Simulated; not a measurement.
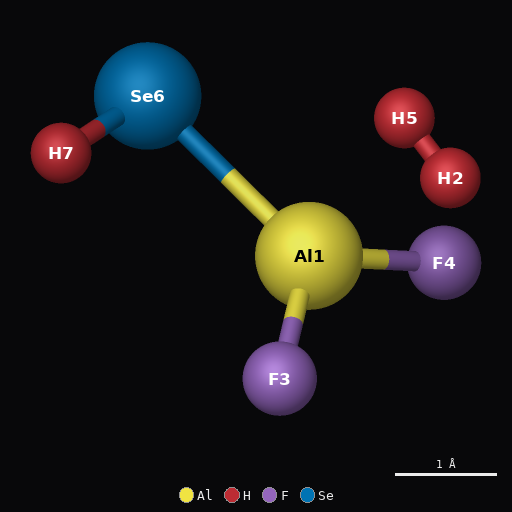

Atoms carry their numbers in the input. Computed geometry: PBE0-D4/def2-TZVP optimisation.

Which atoms are bonded, and how long are the bonds?

```tsv
bond	length (Å)
Al1–F3	1.642
Al1–F4	1.640
Al1–Se6	2.295
H2–H5	0.756
Se6–H7	1.470
```

The PBE0-D4/def2-TZVP run behind this (7 atoms in its input) took 2.1 min on 4 threads of AMD EPYC. The host was shared, so the time is rough. The program was a development build.
